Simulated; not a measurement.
# Is the response still linear at 0.3 V/Å? blue phosphorene monolayer

The dipole of a slab grows in proportion to a weak field along its normal. Does the weak-field slope carry to a strong field?

**Method.** Plane waves with PAW datasets (the program's set soft_2), PBE-D4; atoms held at their relaxed places, 18 Å of vacuum, dipole correction, cell area 9.15 Å², 18×18 k-points, smearing 0.05 eV. Without field the slab has a gap of 1.98 eV.

```
  run  field (V/Å)  dipole (e·Å)
run 1        −0.05      −0.00950
run 2         0.00       0.00000
run 3         0.05       0.00950
run 4         0.10       0.01901
run 5         0.30             ?
```

Q: Estimate the withheld value from the rows shown.

A least-squares line through the 4 rows shown has slope 0.190060 and intercept 0.000001; no row lies more than 0.00001 e·Å off it. A perfect conductor with that slope would be 180.95 × 0.19006 / 9.15 = 3.76 Å thick. At 0.30 it gives 0.190060 × 0.30 + 0.000001 = 0.05702 e·Å, beyond the rows fitted. Rounding and scatter of the rows alone allow about ±0.00002 e·Å there.

The run itself gives 0.05707 e·Å: a miss of +0.00005 e·Å. That is under 1 % of the induced dipole, so the response is still linear.

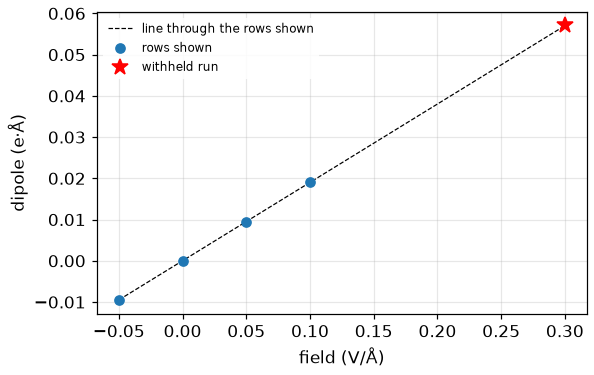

The fit and the withheld run.

Caveats: Ions are held, so this is the electronic response. Of the series that stay linear within 1 %, this collection keeps about one in seven, and it keeps all that bend.

Measured cost of this study's runs, whether or not they are used above (PBE-D4, P, 2 atoms, cutoff 420 eV), all on 2 threads of AMD EPYC 7R43 (Zen 3), shared host:

| run | k-mesh | runs | wall time |
| --- | --- | --- | --- |
| cell relaxation | 12×12×1 | 1 | 17 s |
| SCF, bands and DOS | 18×18×1 | 2 | 26 to 46 s each |
| SCF and bands | 18×18×1 | 4 | 9.7 to 13 s each |

[Logs are printed without paths, hosts, clocks, repeated set-up lines and the standing remarks that a program may print on its own settings, such as how far it seeks lower states.]
